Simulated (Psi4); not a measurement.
# GeH2ClF (SMILES [F][GeH2][Cl]) at B3LYP/6-31G(d) (spherical functions)

What is the vertical singlet–triplet gap of GeH2ClF at B3LYP/6-31G* (spherical functions)? 

The results are computed with Psi4 1.11.

1 further run of the same task is left out (set aside as unsound or not needed).

### Step 1. The system as given

The species is GeH2ClF (5 atoms), meant as a singlet with charge 0. SMILES: `[F][GeH2][Cl]`. The coordinates come from a PBE0-D4/def2-TZVP relaxation.

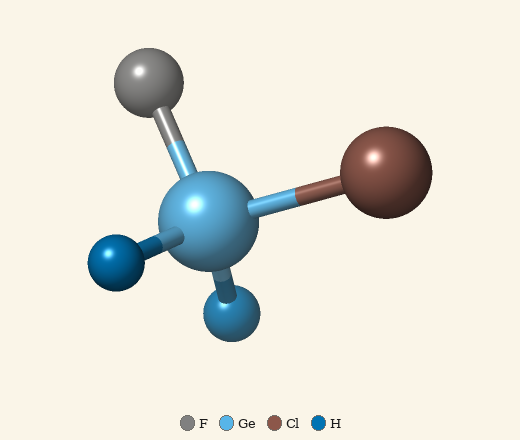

Viewed from a chosen angle; fluorine grey, germanium blue, chlorine brown, hydrogen blue.

### Step 2. Energy and gradient at B3LYP/6-31G(d) (spherical functions)

Contents of run.py:

```python
import psi4

psi4.set_memory('1600 MB')
psi4.set_num_threads(1)
psi4.set_output_file('run.log', False)

m = psi4.geometry("""
0 1
F     -0.45731372    -0.95998087     3.00201892
Ge     0.26437268    -0.16856357    -0.08598254
Cl    -2.62728623     2.35252005    -1.32072959
H      0.12774549    -2.59931828    -1.63914844
H      2.78677912     1.23625883    -0.03458199
units au
symmetry c1
no_reorient
no_com
""")

psi4.set_options({
    'basis': '6-31G*',
    'puream': True,
    'e_convergence': 1e-09,
    'd_convergence': 1e-08,
    'scf_type': 'pk',
    'dft_radial_points': 99,
    'dft_spherical_points': 590,
})

e, wfn = psi4.gradient('B3LYP', molecule=m, return_wfn=True)
print('gradient / Eh bohr^-1')
print(e.np.round(6))
print(f'energy = {wfn.energy():.10f} Eh')
```

Launch:

```bash
$ python run.py
```

run.log:

```text
INFO     [psi4.driver.task_planner:259] PLANNING Atomic:  keywords={'DFT_RADIAL_POINTS': 99, 'DFT_SPHERICAL_POINTS': 590, 'D_CONVERGENCE': 1e-08, 'E_CONVERGENCE': 1e-09, 'PUREAM': 1, 'SCF_TYPE': 'PK', 'function_kwargs': {}}
INFO     [psi4.driver.driver:644] Compute gradient(): method=b3lyp, basis=6-31g*, molecule=default, nre=281.1826071370299
 [-0.00564205  0.0046006  -0.00157282]
 [ 0.00784661 -0.00727414  0.00438216]
 [ 0.00010036  0.00306646  0.0031525 ]
 [-0.00365362 -0.00232999  0.00090224]]

    h
    h
    h

    -----------------------------------------------------------------------

    Memory:     1.5 GiB
    Threads:    1
                ecpint, einsums, f̶o̶r̶t̶e̶, gauxc, gcp, g̶d̶m̶a̶, geometric, g̶p̶u̶_̶d̶f̶c̶c̶,
                i̶n̶t̶e̶g̶r̶a̶t̶o̶r̶x̶x̶, i̶p̶i̶, libefp, m̶d̶i̶, m̶p̶2̶d̶, m̶r̶c̶c̶, ooo,
                o̶p̶e̶n̶f̶e̶r̶m̶i̶o̶n̶p̶s̶i̶4̶, pcmsolver, p̶s̶i̶4̶f̶o̶c̶k̶c̶i̶, p̶s̶i̶x̶a̶s̶,
                p̶y̶e̶i̶n̶s̶u̶m̶s̶, r̶e̶s̶p̶, s̶i̶m̶i̶n̶t̶, s̶n̶s̶m̶p̶2̶,
                v̶2̶r̶d̶m̶_̶c̶a̶s̶s̶c̶f̶

gradient() will perform analytic gradient computation.

   => Loading Basis Set <=

    Name: 6-31G*
    Role: ORBITAL
    Keyword: BASIS

         ---------------------------------------------------------
                                   SCF
                              RKS Reference
                        1 Threads,   1525 MiB Core
         ---------------------------------------------------------

  ==> Geometry <==

    Molecular point group: c1
    Full point group: C1

    Geometry (in Bohr), charge = 0, multiplicity = 1:

       Center              X                  Y                   Z               Mass
    ------------   -----------------  -----------------  -----------------  -----------------
         F           -0.457313720000    -0.959980870000     3.002018920000    18.998403162730
         GE           0.264372680000    -0.168563570000    -0.085982540000    73.921177761000
         CL          -2.627286230000     2.352520050000    -1.320729590000    34.968852682000
         H            0.127745490000    -2.599318280000    -1.639148440000     1.007825032230
         H            2.786779120000     1.236258830000    -0.034581990000     1.007825032230

  Running in c1 symmetry.

  Rotational constants: A =      0.36152  B =      0.10729  C =      0.08563 [cm^-1]
  Rotational constants: A =  10838.11230  B =   3216.43494  C =   2567.14126 [MHz]
  Nuclear repulsion =  281.182607137029891

  Charge       = 0
  Multiplicity = 1
  Electrons    = 60
  Nalpha       = 30
  Nbeta        = 30

  ==> Algorithm <==

  SCF Algorithm Type is PK.
  DIIS enabled.
  MOM disabled.
  Fractional occupation disabled.
  Guess Type is SAD.
  Energy threshold   = 1.00e-09
  Density threshold  = 1.00e-08
  Integral threshold = 1.00e-12

  ==> Primary Basis <==

  Basis Set: 6-31G*
    Blend: 6-31G*
    Number of shells: 30
    Number of basis functions: 68
    Number of Cartesian functions: 73
    Spherical Harmonics?: true
    Max angular momentum: 2

  ==> DFT Potential <==

   => LibXC <=

    Version 7.1.2

   => Composite Functional: B3LYP <=

    B3LYP Hyb-GGA Exchange-Correlation Functional

    Deriv               =              1
    GGA                 =           TRUE
    Meta                =          FALSE

    Exchange Hybrid     =           TRUE
    MP2 Hybrid          =          FALSE

   => Exchange Functionals <=

    0.0800   Slater exchange
    0.7200         Becke 88

   => Exact (HF) Exchange <=

    0.2000               HF

   => Correlation Functionals <=

    0.1900   Vosko, Wilk & Nusair (VWN5_RPA)
    0.8100   Lee, Yang & Parr

   => LibXC Density Thresholds  <==

    XC_HYB_GGA_XC_B3LYP:  1.00E-15

   => Molecular Quadrature <=

    Radial Scheme          =       TREUTLER
    Pruning Scheme         =           NONE
    Nuclear Scheme         =       TREUTLER

    Blocking Scheme        =         OCTREE
    BS radius alpha        =              1
    Pruning alpha          =              1
    Radial Points          =             99
    Spherical Points       =            590
    Total Points           =         278430
    Total Blocks           =           2089
    Max Points             =            256
    Max Functions          =             66
    Weights Tolerance      =       1.00E-15

  ==> Integral Setup <==

  Using in-core PK algorithm.
   Calculation information:
      Number of atoms:                   5
      Number of AO shells:              30
      Number of primitives:             93
      Number of atomic orbitals:        73
      Number of basis functions:        68

      Integral cutoff                 1.00e-12
      Number of threads:                 1

  Performing in-core PK
  Using 5506062 doubles for integral storage.
  We computed 96624 shell quartets total.
  Whereas there are 108345 unique shell quartets.

  ==> DiskJK: Disk-Based J/K Matrices <==

    J tasked:                  Yes
    K tasked:                  Yes
    wK tasked:                  No
    Memory [MiB]:              727
    Schwarz Cutoff:          1E-12

  Cached 100.0% of DFT collocation blocks in 0.408 [GiB].

  Minimum eigenvalue in the overlap matrix is 2.6853744211E-02.
  Reciprocal condition number of the overlap matrix is 7.5300316695E-03.
    Using symmetric orthogonalization.

  ==> Pre-Iterations <==

  SCF Guess: Superposition of Atomic Densities via on-the-fly atomic UHF (no occupation information).

   -------------------------
    Irrep   Nso     Nmo
   -------------------------
     A         68      68
   -------------------------
    Total      68      68
   -------------------------

  ==> Iterations <==

                        Total Energy        Delta E     RMS |[F,P]|

   @RKS iter SAD: -2634.71200744466705   -2.63471e+03   0.00000e+00
   @RKS iter   1: -2636.71944298162089   -2.00744e+00   3.94929e-02 DIIS/ADIIS
   @RKS iter   2: -2634.88700331449536    1.83244e+00   6.68518e-02 DIIS/ADIIS
   @RKS iter   3: -2638.03754824809039   -3.15054e+00   5.66320e-03 DIIS/ADIIS
   @RKS iter   4: -2638.05816921823953   -2.06210e-02   1.73569e-03 DIIS/ADIIS
   @RKS iter   5: -2638.06268433024707   -4.51511e-03   2.10156e-04 DIIS/ADIIS
   @RKS iter   6: -2638.06272483397106   -4.05037e-05   6.41810e-05 DIIS
   @RKS iter   7: -2638.06273569911536   -1.08651e-05   7.90361e-06 DIIS
   @RKS iter   8: -2638.06273586965381   -1.70538e-07   1.73936e-06 DIIS
   @RKS iter   9: -2638.06273587747182   -7.81802e-09   2.60904e-07 DIIS
   @RKS iter  10: -2638.06273587759597   -1.24146e-10   3.59628e-08 DIIS
   @RKS iter  11: -2638.06273587760006   -4.09273e-12   6.98767e-09 DIIS
  Energy and wave function converged.

  ==> Post-Iterations <==

   Electrons on quadrature grid:
      Ntotal   =   60.0000017046 ; deviation = 1.705e-06

    Orbital Energies [Eh]
    ---------------------

    Doubly Occupied:

       1A   -398.796556     2A   -101.527147     3A    -49.871737
       4A    -44.396083     5A    -44.395393     6A    -44.394690
       7A    -24.675015     8A     -9.460954     9A     -7.221973
      10A     -7.215295    11A     -7.214873    12A     -6.305787
      13A     -4.478491    14A     -4.476551    15A     -4.473640
      16A     -1.292692    17A     -1.282120    18A     -1.278585
      19A     -1.277340    20A     -1.277041    21A     -1.143654
      22A     -0.830495    23A     -0.582604    24A     -0.442485
      25A     -0.435568    26A     -0.428004    27A     -0.372840
      28A     -0.370676    29A     -0.334465    30A     -0.323484

    Virtual:

      31A     -0.014341    32A     -0.007609    33A      0.040619
      34A      0.107085    35A      0.108424    36A      0.140786
      37A      0.160849    38A      0.221146    39A      0.373134
      40A      0.411991    41A      0.420108    42A      0.473395
      43A      0.489522    44A      0.542459    45A      0.574913
      46A      0.642210    47A      0.703237    48A      0.861734
      49A      0.864044    50A      0.925283    51A      0.928657
      52A      1.011624    53A      1.075003    54A      1.228251
      55A      1.308790    56A      1.309634    57A      1.342642
      58A      1.778155    59A      1.860362    60A      1.861655
      61A      1.950684    62A      1.969493    63A      2.387218
      64A      3.266260    65A      3.293745    66A      3.364106
      67A      3.409683    68A      3.480778

    Final Occupation by Irrep:
              A
    DOCC [    30 ]
    NA   [    30 ]
    NB   [    30 ]

  @RKS Final Energy: -2638.06273587760006

   => Energetics <=

    Nuclear Repulsion Energy =            281.1826071370298905
    One-Electron Energy =               -4229.9613196760183200
    Two-Electron Energy =                1406.1851730284117821
    DFT Exchange-Correlation Energy =     -95.4691963670233861
    Empirical Dispersion Energy =           0.0000000000000000
    VV10 Nonlocal Energy =                  0.0000000000000000
    Total Energy =                      -2638.0627358776005167

Computation Completed

Properties will be evaluated at   0.000000,   0.000000,   0.000000 [a0]

Properties computed using the SCF density matrix

 Multipole Moments:

 ------------------------------------------------------------------------------------
     Multipole            Electronic (a.u.)      Nuclear  (a.u.)        Total (a.u.)
 ------------------------------------------------------------------------------------

 L = 1.  Multiply by 2.5417464519 to convert [e a0] to [Debye]
 Dipole X            :         38.1242857          -37.4052390            0.7190467
 Dipole Y            :        -24.8783853           24.5959193           -0.2824660
 Dipole Z            :         -0.6568398            0.1405955           -0.5162443
 Magnitude           :                                                    0.9291519

 ------------------------------------------------------------------------------------

	total time  =          9 seconds =       0.15 minutes

         ------------------------------------------------------------
                                   SCF GRAD
         ------------------------------------------------------------

  ==> Geometry <==

    Molecular point group: c1
    Full point group: C1

    Geometry (in Bohr), charge = 0, multiplicity = 1:

       Center              X                  Y                   Z               Mass
    ------------   -----------------  -----------------  -----------------  -----------------
         F           -0.457313720000    -0.959980870000     3.002018920000    18.998403162730
         GE           0.264372680000    -0.168563570000    -0.085982540000    73.921177761000
         CL          -2.627286230000     2.352520050000    -1.320729590000    34.968852682000
         H            0.127745490000    -2.599318280000    -1.639148440000     1.007825032230
         H            2.786779120000     1.236258830000    -0.034581990000     1.007825032230

  Nuclear repulsion =  281.182607137029891

  ==> Basis Set <==

  Basis Set: 6-31G*
    Blend: 6-31G*
    Number of shells: 30
    Number of basis functions: 68
    Number of Cartesian functions: 73
    Spherical Harmonics?: true
    Max angular momentum: 2

  ==> DirectJKGrad: Integral-Direct SCF Gradients <==

    Gradient:                    1
    J tasked:                  Yes
    K tasked:                  Yes
    wK tasked:                  No
    Integrals threads:           1
    Schwarz Cutoff:          1E-12

  ==> DFT Potential <==

   => LibXC <=

    Version 7.1.2

   => Composite Functional: B3LYP <=

    B3LYP Hyb-GGA Exchange-Correlation Functional

    Deriv               =              1
    GGA                 =           TRUE
    Meta                =          FALSE

    Exchange Hybrid     =           TRUE
    MP2 Hybrid          =          FALSE

   => Exchange Functionals <=

    0.0800   Slater exchange
    0.7200         Becke 88

   => Exact (HF) Exchange <=

    0.2000               HF

   => Correlation Functionals <=

    0.1900   Vosko, Wilk & Nusair (VWN5_RPA)
    0.8100   Lee, Yang & Parr

   => LibXC Density Thresholds  <==

    XC_HYB_GGA_XC_B3LYP:  1.00E-15

   => Molecular Quadrature <=

    Radial Scheme          =       TREUTLER
    Pruning Scheme         =           NONE
    Nuclear Scheme         =       TREUTLER

    Blocking Scheme        =         OCTREE
    BS radius alpha        =              1
    Pruning alpha          =              1
    Radial Points          =             99
    Spherical Points       =            590
    Total Points           =         278430
    Total Blocks           =           2089
    Max Points             =            256
    Max Functions          =             66
    Weights Tolerance      =       1.00E-15

  -Total Gradient:
     Atom            X                  Y                   Z
    ------   -----------------  -----------------  -----------------
       1        0.001323479994     0.001973986171    -0.006910531957
       2       -0.005642053221     0.004600604074    -0.001572819085
       3        0.007846614650    -0.007274136266     0.004382163751
       4        0.000100360791     0.003066457978     0.003152504092
       5       -0.003653623023    -0.002329990794     0.000902235051

	total time  =          7 seconds =       0.12 minutes
```

On the terminal:

```text
gradient / Eh bohr^-1
[[ 0.001323  0.001974 -0.006911]
 [-0.005642  0.004601 -0.001573]
 [ 0.007847 -0.007274  0.004382]
 [ 0.0001    0.003066  0.003153]
 [-0.003654 -0.00233   0.000902]]
energy = -2638.0627358776 Eh
```

Run time: 18 s. Hardware: 1 thread of AMD EPYC 7R43 (Zen 3), shared host; peak memory 0.69 GiB.

[end of part 1 of 2]
